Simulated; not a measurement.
Molecular dynamics, with input and output: CH4Cl2FGa (part 1 of 3)

The run: molecular dynamics of CH4Cl2FGa. Method and program: RKS PBE0-D4/def2-SVP.

It belongs to a series of runs on one base structure; here: dynamics from the highest image of the converged band. Figures and captions count atoms from 1; the log counts them from 0 in places.

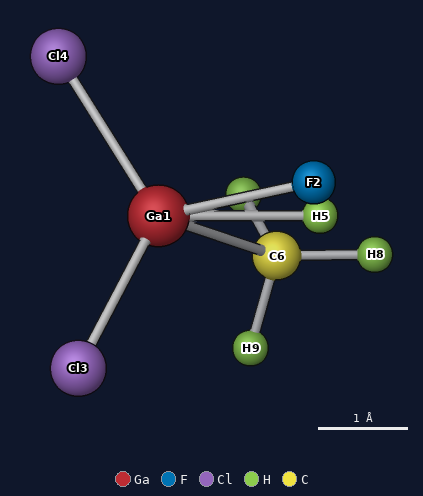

Figure 1. The structure as given in the input (ball-and-stick view, seen at a tilt; atoms are numbered from 1 in the order of the input). Sticks mark near contacts.

## The input
```yaml
crystal:
  periodic: [false, false, false]
  atoms:
    - { symbol: Ga, position_ang: [-0.759895, -0.100927, -0.772017] }
    - { symbol: F, position_ang: [-0.662547, -1.688236, 0.363429] }
    - { symbol: Cl, position_ang: [-0.069557, -0.523812, -2.747311] }
    - { symbol: Cl, position_ang: [-2.587362, 0.958744, -0.464674] }
    - { symbol: H, position_ang: [0.112142, -0.848162, 0.673057] }
    - { symbol: C, position_ang: [0.769337, 0.398913, 0.592431] }
    - { symbol: H, position_ang: [0.359062, 1.32015, 1.02957] }
    - { symbol: H, position_ang: [1.252834, -0.134585, 1.435809] }
    - { symbol: H, position_ang: [1.585986, 0.618013, -0.110296] }
basis:
  gaussian: { orbitals: def2-SVP }
hamiltonian:
  xc: pbe0
  dispersion: d4
md:
  timestep: 0.5
  n_steps: 98
  ensemble: nve
  temperature: 100.0
  initial_velocities: maxwell_boltzmann
  seed: 7550
```

Hardware: 2 threads of Arm Neoverse V2, 24 GiB of memory available, shared host.

Launched with:
```bash
dft run input.yaml --threads 2 --pin off --max-ram 3072MiB --backend cpu --events-out ev --progress --plain --runs-dir out
```

## Output
```
Engine: dft, aarch64-unknown-linux-gnu
Functional definition: PBE0
  parameter a = 0.25
  parameter kappa = 0.804
  parameter beta = 0.06672455060314922
  exchange = (1 - a)*pbe_x(kappa = kappa, mu = beta*pi^2/3) + a*exact_x
  correlation = pbe_c(beta = beta)
1194 factors; integrals over basis functions are off by at most 3.3e-4 eV
mean field evaluation 1: about -81204.1243 eV, gradient 4.9e1 eV
mean field evaluation 2: about -81202.0184 eV, gradient 6.1e1 eV
mean field evaluation 4: about -81208.9206 eV, gradient 2.1e0 eV
mean field evaluation 8: about -81208.9457 eV, gradient 4.0e-2 eV
mean field -81208.94572719 eV, -2984.3737100736 hartree, gradient 7.2e-5 eV, S^2 0.000000; 0 other end points of the search recorded, 0 dependent functions left out
the calculation of the forces begins
reference -81208.94575628 eV, -2984.3737111429 hartree; 42, 42 occupied and 74, 74 virtual orbitals, 1194 factors
md step     0: t =     0.00 fs  T =   100.0 K  F+E_penalty+E_count = -81209.14658162 eV  E_kin = 0.090482 eV  conserved = -81209.05609962 eV  (25 SCF iters)
these checks for a lower state are left out or cut short: starts, cluster_reference, orbital_swaps, neighbouring_geometries, increment
1194 factors; integrals over basis functions are off by at most 3.3e-4 eV
mean field evaluation 16: about -81208.9425 eV, gradient 5.7e-1 eV
mean field -81208.94343374 eV, -2984.3736257911 hartree, gradient 8.9e-6 eV, S^2 0.000000; 0 other end points of the search recorded, 0 dependent functions left out
the calculation of the forces begins
reference -81208.94346285 eV, -2984.3736268608 hartree; 42, 42 occupied and 74, 74 virtual orbitals, 1194 factors
md step     1: t =     0.50 fs  T =    97.5 K  F+E_penalty+E_count = -81209.14431182 eV  E_kin = 0.088248 eV  conserved = -81209.05606413 eV  (25 SCF iters)
[... from here on the SCF iterations and repeated set-up lines of each step are left out, up to the last step ...]
md step     2: t =     1.00 fs  T =    90.8 K  F+E_penalty+E_count = -81209.13809431 eV  E_kin = 0.082149 eV  conserved = -81209.05594497 eV  (25 SCF iters)
md step     3: t =     1.50 fs  T =    81.8 K  F+E_penalty+E_count = -81209.12982580 eV  E_kin = 0.074044 eV  conserved = -81209.05578200 eV  (24 SCF iters)
md step     4: t =     2.00 fs  T =    73.4 K  F+E_penalty+E_count = -81209.12206309 eV  E_kin = 0.066425 eV  conserved = -81209.05563801 eV  (24 SCF iters)
md step     5: t =     2.50 fs  T =    67.9 K  F+E_penalty+E_count = -81209.11705106 eV  E_kin = 0.061479 eV  conserved = -81209.05557176 eV  (24 SCF iters)
md step     6: t =     3.00 fs  T =    66.6 K  F+E_penalty+E_count = -81209.11582436 eV  E_kin = 0.060216 eV  conserved = -81209.05560807 eV  (23 SCF iters)
md step     7: t =     3.50 fs  T =    68.6 K  F+E_penalty+E_count = -81209.11782617 eV  E_kin = 0.062101 eV  conserved = -81209.05572550 eV  (24 SCF iters)
md step     8: t =     4.00 fs  T =    72.2 K  F+E_penalty+E_count = -81209.12123068 eV  E_kin = 0.065362 eV  conserved = -81209.05586864 eV  (24 SCF iters)
md step     9: t =     4.50 fs  T =    74.9 K  F+E_penalty+E_count = -81209.12378083 eV  E_kin = 0.067801 eV  conserved = -81209.05597970 eV  (24 SCF iters)
md step    10: t =     5.00 fs  T =    74.8 K  F+E_penalty+E_count = -81209.12370005 eV  E_kin = 0.067680 eV  conserved = -81209.05601987 eV  (24 SCF iters)
md step    11: t =     5.50 fs  T =    71.1 K  F+E_penalty+E_count = -81209.12030429 eV  E_kin = 0.064323 eV  conserved = -81209.05598159 eV  (24 SCF iters)
md step    12: t =     6.00 fs  T =    64.4 K  F+E_penalty+E_count = -81209.11414169 eV  E_kin = 0.058258 eV  conserved = -81209.05588342 eV  (24 SCF iters)
md step    13: t =     6.50 fs  T =    56.3 K  F+E_penalty+E_count = -81209.10671743 eV  E_kin = 0.050958 eV  conserved = -81209.05575920 eV  (24 SCF iters)
md step    14: t =     7.00 fs  T =    49.0 K  F+E_penalty+E_count = -81209.09996575 eV  E_kin = 0.044319 eV  conserved = -81209.05564692 eV  (24 SCF iters)
md step    15: t =     7.50 fs  T =    44.3 K  F+E_penalty+E_count = -81209.09564656 eV  E_kin = 0.040067 eV  conserved = -81209.05557937 eV  (24 SCF iters)
md step    16: t =     8.00 fs  T =    43.4 K  F+E_penalty+E_count = -81209.09482120 eV  E_kin = 0.039245 eV  conserved = -81209.05557665 eV  (24 SCF iters)
md step    17: t =     8.50 fs  T =    46.3 K  F+E_penalty+E_count = -81209.09753066 eV  E_kin = 0.041889 eV  conserved = -81209.05564124 eV  (24 SCF iters)
md step    18: t =     9.00 fs  T =    51.9 K  F+E_penalty+E_count = -81209.10275658 eV  E_kin = 0.047000 eV  conserved = -81209.05575681 eV  (24 SCF iters)
md step    19: t =     9.50 fs  T =    58.3 K  F+E_penalty+E_count = -81209.10868377 eV  E_kin = 0.052793 eV  conserved = -81209.05589126 eV  (24 SCF iters)
md step    20: t =    10.00 fs  T =    63.2 K  F+E_penalty+E_count = -81209.11321289 eV  E_kin = 0.057208 eV  conserved = -81209.05600483 eV  (26 SCF iters)
md step    21: t =    10.50 fs  T =    64.7 K  F+E_penalty+E_count = -81209.11459782 eV  E_kin = 0.058540 eV  conserved = -81209.05605811 eV  (24 SCF iters)
md step    22: t =    11.00 fs  T =    61.9 K  F+E_penalty+E_count = -81209.11204519 eV  E_kin = 0.056016 eV  conserved = -81209.05602887 eV  (24 SCF iters)
md step    23: t =    11.50 fs  T =    55.4 K  F+E_penalty+E_count = -81209.10605943 eV  E_kin = 0.050139 eV  conserved = -81209.05592038 eV  (24 SCF iters)
md step    24: t =    12.00 fs  T =    47.1 K  F+E_penalty+E_count = -81209.09836745 eV  E_kin = 0.042599 eV  conserved = -81209.05576853 eV  (24 SCF iters)
md step    25: t =    12.50 fs  T =    39.5 K  F+E_penalty+E_count = -81209.09134903 eV  E_kin = 0.035717 eV  conserved = -81209.05563196 eV  (24 SCF iters)
md step    26: t =    13.00 fs  T =    34.9 K  F+E_penalty+E_count = -81209.08712906 eV  E_kin = 0.031561 eV  conserved = -81209.05556768 eV  (24 SCF iters)
md step    27: t =    13.50 fs  T =    34.4 K  F+E_penalty+E_count = -81209.08670572 eV  E_kin = 0.031103 eV  conserved = -81209.05560244 eV  (24 SCF iters)
md step    28: t =    14.00 fs  T =    37.4 K  F+E_penalty+E_count = -81209.08954337 eV  E_kin = 0.033825 eV  conserved = -81209.05571803 eV  (24 SCF iters)
md step    29: t =    14.50 fs  T =    42.0 K  F+E_penalty+E_count = -81209.09384492 eV  E_kin = 0.037982 eV  conserved = -81209.05586261 eV  (23 SCF iters)
md step    30: t =    15.00 fs  T =    45.7 K  F+E_penalty+E_count = -81209.09734913 eV  E_kin = 0.041373 eV  conserved = -81209.05597623 eV  (24 SCF iters)
md step    31: t =    15.50 fs  T =    46.7 K  F+E_penalty+E_count = -81209.09825233 eV  E_kin = 0.042234 eV  conserved = -81209.05601836 eV  (24 SCF iters)
md step    32: t =    16.00 fs  T =    44.1 K  F+E_penalty+E_count = -81209.09585122 eV  E_kin = 0.039872 eV  conserved = -81209.05597945 eV  (24 SCF iters)
md step    33: t =    16.50 fs  T =    38.5 K  F+E_penalty+E_count = -81209.09071260 eV  E_kin = 0.034835 eV  conserved = -81209.05587758 eV  (24 SCF iters)
md step    34: t =    17.00 fs  T =    31.7 K  F+E_penalty+E_count = -81209.08439986 eV  E_kin = 0.028651 eV  conserved = -81209.05574898 eV  (23 SCF iters)
md step    35: t =    17.50 fs  T =    25.7 K  F+E_penalty+E_count = -81209.07891251 eV  E_kin = 0.023278 eV  conserved = -81209.05563441 eV  (23 SCF iters)
md step    36: t =    18.00 fs  T =    22.6 K  F+E_penalty+E_count = -81209.07604212 eV  E_kin = 0.020474 eV  conserved = -81209.05556827 eV  (23 SCF iters)
md step    37: t =    18.50 fs  T =    23.5 K  F+E_penalty+E_count = -81209.07682676 eV  E_kin = 0.021257 eV  conserved = -81209.05556962 eV  (24 SCF iters)
md step    38: t =    19.00 fs  T =    28.3 K  F+E_penalty+E_count = -81209.08124552 eV  E_kin = 0.025607 eV  conserved = -81209.05563805 eV  (24 SCF iters)
md step    39: t =    19.50 fs  T =    35.9 K  F+E_penalty+E_count = -81209.08822452 eV  E_kin = 0.032471 eV  conserved = -81209.05575383 eV  (25 SCF iters)
md step    40: t =    20.00 fs  T =    44.3 K  F+E_penalty+E_count = -81209.09594823 eV  E_kin = 0.040065 eV  conserved = -81209.05588365 eV  (24 SCF iters)
md step    41: t =    20.50 fs  T =    51.3 K  F+E_penalty+E_count = -81209.10239159 eV  E_kin = 0.046404 eV  conserved = -81209.05598784 eV  (24 SCF iters)
md step    42: t =    21.00 fs  T =    55.2 K  F+E_penalty+E_count = -81209.10594404 eV  E_kin = 0.049912 eV  conserved = -81209.05603206 eV  (26 SCF iters)
md step    43: t =    21.50 fs  T =    55.2 K  F+E_penalty+E_count = -81209.10595407 eV  E_kin = 0.049958 eV  conserved = -81209.05599655 eV  (24 SCF iters)
md step    44: t =    22.00 fs  T =    52.1 K  F+E_penalty+E_count = -81209.10302069 eV  E_kin = 0.047133 eV  conserved = -81209.05588808 eV  (24 SCF iters)
md step    45: t =    22.50 fs  T =    47.7 K  F+E_penalty+E_count = -81209.09886827 eV  E_kin = 0.043125 eV  conserved = -81209.05574366 eV  (24 SCF iters)
md step    46: t =    23.00 fs  T =    44.4 K  F+E_penalty+E_count = -81209.09575716 eV  E_kin = 0.040136 eV  conserved = -81209.05562109 eV  (25 SCF iters)
md step    47: t =    23.50 fs  T =    44.2 K  F+E_penalty+E_count = -81209.09558920 eV  E_kin = 0.040015 eV  conserved = -81209.05557460 eV  (25 SCF iters)
md step    48: t =    24.00 fs  T =    48.0 K  F+E_penalty+E_count = -81209.09908254 eV  E_kin = 0.043456 eV  conserved = -81209.05562644 eV  (24 SCF iters)
md step    49: t =    24.50 fs  T =    54.9 K  F+E_penalty+E_count = -81209.10543531 eV  E_kin = 0.049681 eV  conserved = -81209.05575410 eV  (25 SCF iters)
md step    50: t =    25.00 fs  T =    62.7 K  F+E_penalty+E_count = -81209.11267056 eV  E_kin = 0.056769 eV  conserved = -81209.05590167 eV  (24 SCF iters)
md step    51: t =    25.50 fs  T =    69.1 K  F+E_penalty+E_count = -81209.11848880 eV  E_kin = 0.062480 eV  conserved = -81209.05600885 eV  (24 SCF iters)
md step    52: t =    26.00 fs  T =    72.0 K  F+E_penalty+E_count = -81209.12120107 eV  E_kin = 0.065164 eV  conserved = -81209.05603679 eV  (24 SCF iters)
md step    53: t =    26.50 fs  T =    71.1 K  F+E_penalty+E_count = -81209.12034046 eV  E_kin = 0.064360 eV  conserved = -81209.05598001 eV  (23 SCF iters)
md step    54: t =    27.00 fs  T =    67.3 K  F+E_penalty+E_count = -81209.11676398 eV  E_kin = 0.060903 eV  conserved = -81209.05586139 eV  (24 SCF iters)
md step    55: t =    27.50 fs  T =    62.5 K  F+E_penalty+E_count = -81209.11230095 eV  E_kin = 0.056579 eV  conserved = -81209.05572215 eV  (24 SCF iters)
md step    56: t =    28.00 fs  T =    59.2 K  F+E_penalty+E_count = -81209.10912850 eV  E_kin = 0.053525 eV  conserved = -81209.05560356 eV  (24 SCF iters)
md step    57: t =    28.50 fs  T =    59.2 K  F+E_penalty+E_count = -81209.10911204 eV  E_kin = 0.053574 eV  conserved = -81209.05553787 eV  (24 SCF iters)
md step    58: t =    29.00 fs  T =    63.8 K  F+E_penalty+E_count = -81209.11329167 eV  E_kin = 0.057752 eV  conserved = -81209.05554000 eV  (25 SCF iters)
md step    59: t =    29.50 fs  T =    73.0 K  F+E_penalty+E_count = -81209.12164072 eV  E_kin = 0.066035 eV  conserved = -81209.05560561 eV  (25 SCF iters)
md step    60: t =    30.00 fs  T =    85.6 K  F+E_penalty+E_count = -81209.13313339 eV  E_kin = 0.077420 eV  conserved = -81209.05571355 eV  (31 SCF iters)
md step    61: t =    30.50 fs  T =    99.7 K  F+E_penalty+E_count = -81209.14608313 eV  E_kin = 0.090251 eV  conserved = -81209.05583172 eV  (31 SCF iters)
md step    62: t =    31.00 fs  T =   113.5 K  F+E_penalty+E_count = -81209.15865882 eV  E_kin = 0.102734 eV  conserved = -81209.05592442 eV  (31 SCF iters)
md step    63: t =    31.50 fs  T =   125.4 K  F+E_penalty+E_count = -81209.16945601 eV  E_kin = 0.113495 eV  conserved = -81209.05596129 eV  (26 SCF iters)
md step    64: t =    32.00 fs  T =   134.9 K  F+E_penalty+E_count = -81209.17797578 eV  E_kin = 0.122048 eV  conserved = -81209.05592795 eV  (31 SCF iters)
md step    65: t =    32.50 fs  T =   142.6 K  F+E_penalty+E_count = -81209.18484117 eV  E_kin = 0.129005 eV  conserved = -81209.05583628 eV  (30 SCF iters)
md step    66: t =    33.00 fs  T =   150.2 K  F+E_penalty+E_count = -81209.19159626 eV  E_kin = 0.135867 eV  conserved = -81209.05572904 eV  (30 SCF iters)
md step    67: t =    33.50 fs  T =   159.6 K  F+E_penalty+E_count = -81209.20004349 eV  E_kin = 0.144377 eV  conserved = -81209.05566682 eV  (30 SCF iters)
md step    68: t =    34.00 fs  T =   172.0 K  F+E_penalty+E_count = -81209.21131588 eV  E_kin = 0.155616 eV  conserved = -81209.05570014 eV  (30 SCF iters)
md step    69: t =    34.50 fs  T =   187.1 K  F+E_penalty+E_count = -81209.22511901 eV  E_kin = 0.169283 eV  conserved = -81209.05583609 eV  (30 SCF iters)
md step    70: t =    35.00 fs  T =   202.9 K  F+E_penalty+E_count = -81209.23963177 eV  E_kin = 0.183608 eV  conserved = -81209.05602392 eV  (30 SCF iters)
md step    71: t =    35.50 fs  T =   216.7 K  F+E_penalty+E_count = -81209.25226988 eV  E_kin = 0.196098 eV  conserved = -81209.05617229 eV  (30 SCF iters)
md step    72: t =    36.00 fs  T =   226.4 K  F+E_penalty+E_count = -81209.26102621 eV  E_kin = 0.204827 eV  conserved = -81209.05619919 eV  (30 SCF iters)
md step    73: t =    36.50 fs  T =   231.6 K  F+E_penalty+E_count = -81209.26567102 eV  E_kin = 0.209589 eV  conserved = -81209.05608244 eV  (29 SCF iters)
md step    74: t =    37.00 fs  T =   234.5 K  F+E_penalty+E_count = -81209.26805951 eV  E_kin = 0.212178 eV  conserved = -81209.05588184 eV  (29 SCF iters)
md step    75: t =    37.50 fs  T =   238.2 K  F+E_penalty+E_count = -81209.27123249 eV  E_kin = 0.215522 eV  conserved = -81209.05571028 eV  (28 SCF iters)
md step    76: t =    38.00 fs  T =   245.5 K  F+E_penalty+E_count = -81209.27776570 eV  E_kin = 0.222105 eV  conserved = -81209.05566106 eV  (29 SCF iters)
md step    77: t =    38.50 fs  T =   257.1 K  F+E_penalty+E_count = -81209.28841120 eV  E_kin = 0.232663 eV  conserved = -81209.05574831 eV  (29 SCF iters)
md step    78: t =    39.00 fs  T =   271.8 K  F+E_penalty+E_count = -81209.30188133 eV  E_kin = 0.245972 eV  conserved = -81209.05590975 eV  (29 SCF iters)
md step    79: t =    39.50 fs  T =   287.0 K  F+E_penalty+E_count = -81209.31574973 eV  E_kin = 0.259689 eV  conserved = -81209.05606121 eV  (28 SCF iters)
md step    80: t =    40.00 fs  T =   300.1 K  F+E_penalty+E_count = -81209.32770487 eV  E_kin = 0.271557 eV  conserved = -81209.05614805 eV  (29 SCF iters)
md step    81: t =    40.50 fs  T =   309.7 K  F+E_penalty+E_count = -81209.33640298 eV  E_kin = 0.280245 eV  conserved = -81209.05615829 eV  (27 SCF iters)
md step    82: t =    41.00 fs  T =   315.6 K  F+E_penalty+E_count = -81209.34169343 eV  E_kin = 0.285587 eV  conserved = -81209.05610664 eV  (29 SCF iters)
md step    83: t =    41.50 fs  T =   318.7 K  F+E_penalty+E_count = -81209.34442476 eV  E_kin = 0.288410 eV  conserved = -81209.05601443 eV  (29 SCF iters)
md step    84: t =    42.00 fs  T =   320.7 K  F+E_penalty+E_count = -81209.34611788 eV  E_kin = 0.290216 eV  conserved = -81209.05590145 eV  (29 SCF iters)
md step    85: t =    42.50 fs  T =   323.6 K  F+E_penalty+E_count = -81209.34863067 eV  E_kin = 0.292839 eV  conserved = -81209.05579128 eV  (29 SCF iters)
md step    86: t =    43.00 fs  T =   329.4 K  F+E_penalty+E_count = -81209.35375360 eV  E_kin = 0.298034 eV  conserved = -81209.05572009 eV  (28 SCF iters)
md step    87: t =    43.50 fs  T =   339.2 K  F+E_penalty+E_count = -81209.36262924 eV  E_kin = 0.306894 eV  conserved = -81209.05573497 eV  (29 SCF iters)
md step    88: t =    44.00 fs  T =   352.8 K  F+E_penalty+E_count = -81209.37504747 eV  E_kin = 0.319177 eV  conserved = -81209.05587061 eV  (29 SCF iters)
md step    89: t =    44.50 fs  T =   367.9 K  F+E_penalty+E_count = -81209.38898639 eV  E_kin = 0.332880 eV  conserved = -81209.05610687 eV  (29 SCF iters)
md step    90: t =    45.00 fs  T =   380.9 K  F+E_penalty+E_count = -81209.40101144 eV  E_kin = 0.344673 eV  conserved = -81209.05633839 eV  (29 SCF iters)
md step    91: t =    45.50 fs  T =   388.5 K  F+E_penalty+E_count = -81209.40791176 eV  E_kin = 0.351504 eV  conserved = -81209.05640748 eV  (28 SCF iters)
md step    92: t =    46.00 fs  T =   389.9 K  F+E_penalty+E_count = -81209.40899936 eV  E_kin = 0.352777 eV  conserved = -81209.05622250 eV  (29 SCF iters)
md step    93: t =    46.50 fs  T =   388.4 K  F+E_penalty+E_count = -81209.40730483 eV  E_kin = 0.351419 eV  conserved = -81209.05588552 eV  (28 SCF iters)
md step    94: t =    47.00 fs  T =   389.3 K  F+E_penalty+E_count = -81209.40792326 eV  E_kin = 0.352259 eV  conserved = -81209.05566446 eV  (29 SCF iters)
md step    95: t =    47.50 fs  T =   396.0 K  F+E_penalty+E_count = -81209.41408392 eV  E_kin = 0.358328 eV  conserved = -81209.05575594 eV  (28 SCF iters)
md step    96: t =    48.00 fs  T =   407.0 K  F+E_penalty+E_count = -81209.42434644 eV  E_kin = 0.368266 eV  conserved = -81209.05608020 eV  (28 SCF iters)
md step    97: t =    48.50 fs  T =   417.1 K  F+E_penalty+E_count = -81209.43376493 eV  E_kin = 0.377399 eV  conserved = -81209.05636638 eV  (28 SCF iters, 3 dispersion substeps)
these checks for a lower state are left out or cut short: starts, cluster_reference, orbital_swaps, neighbouring_geometries, increment
1194 factors; integrals over basis functions are off by at most 3.5e-4 eV
mean field -81209.23873177 eV, -2984.3844777936 hartree, gradient 4.4e-6 eV, S^2 0.000000; 0 other end points of the search recorded, 0 dependent functions left out
the calculation of the forces begins
reference -81209.23875995 eV, -2984.3844788292 hartree; 42, 42 occupied and 74, 74 virtual orbitals, 1194 factors
1194 factors; integrals over basis functions are off by at most 3.5e-4 eV
mean field evaluation 704: about -81209.2387 eV, gradient 4.4e-6 eV
mean field -81209.23873177 eV, -2984.3844777936 hartree, gradient 4.4e-6 eV, S^2 0.000000; 1 other end points of the search recorded, 0 dependent functions left out
the calculation of the forces begins
reference -81209.23875995 eV, -2984.3844788292 hartree; 42, 42 occupied and 74, 74 virtual orbitals, 1194 factors
md step    98: t =    49.00 fs  T =   421.6 K  F+E_penalty+E_count = -81209.43784985 eV  E_kin = 0.381439 eV  conserved = -81209.05641113 eV  (26 SCF iters, 3 dispersion substeps)
```

Time and hardware: the PBE0-D4/def2-SVP dynamics run behind this (9 atoms in its input) took 5 min on 2 threads of Arm Neoverse V2. The machine was shared, so the time is rough. The program was a development build.
